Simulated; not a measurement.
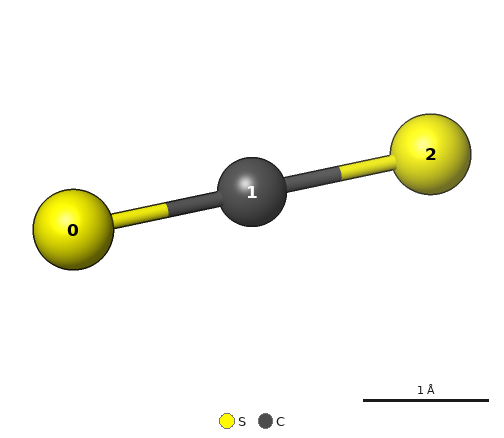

The picture shows the input geometry. Atoms are numbered from 0, in the order of the input.

Input:

```yaml
crystal:
  periodic: [false, false, false]
  atoms:
    - {symbol: S, position_ang: [1.356962, -0.155991, 0.729108]}
    - {symbol: C, position_ang: [-0.000000, -0.000001, -0.000000]}
    - {symbol: S, position_ang: [-1.356962, 0.155983, -0.729108]}
basis:
  gaussian: {orbitals: "6-31G*"}
hamiltonian: {xc: {name: revPBE}, dispersion: d4}
md: {timestep: 1 fs, n_steps: 30, ensemble: nvt_langevin, temperature: 1000, initial_velocities: maxwell_boltzmann, friction: 0.01, seed: 376}
```

Command:

```sh
dft run in.yaml --threads 2 --pin off --events-out ev --progress --plain --max-ram 32768MiB --backend cuda --devices 0, --max-vram 18GiB
```

What the program printed (its end):

```
mean field -22702.72459438 eV, -834.3097403840 hartree, gradient 9.1e-6 eV, S^2 0.000000; 1 other end points of the search recorded, 0 dependent functions left out
the calculation of the forces begins
reference -22702.72462855 eV, -834.3097416398 hartree; 19, 19 occupied and 34, 34 virtual orbitals, 579 factors
md step    30: t =    30.00 fs  T =   420.1 K  F+E_penalty+E_count = -22702.94466700 eV  E_kin = 0.162923 eV  (26 SCF iters)
Total energy: -22702.94470118 eV, -834.3178291596 hartree
Atom 0 at     1.418470    -0.261040     0.616908 Å, force     1.807393    -0.549121     0.803701 eV/Å
Atom 1 at     0.026666    -0.162262    -0.030136 Å, force    -1.046025     0.768107    -0.426034 eV/Å
Atom 2 at    -1.358511     0.208655    -0.650424 Å, force    -0.761369    -0.218985    -0.377667 eV/Å
Dipole moment:     0.027131     0.012528     0.013868 e Å
```

The calculation finished and met its thresholds.

The run behind this (3 atoms in its input) took 14 s on one NVIDIA H100 GPU, with 2 threads (processor not recorded). The GPU was shared with other jobs. The program was a development build.
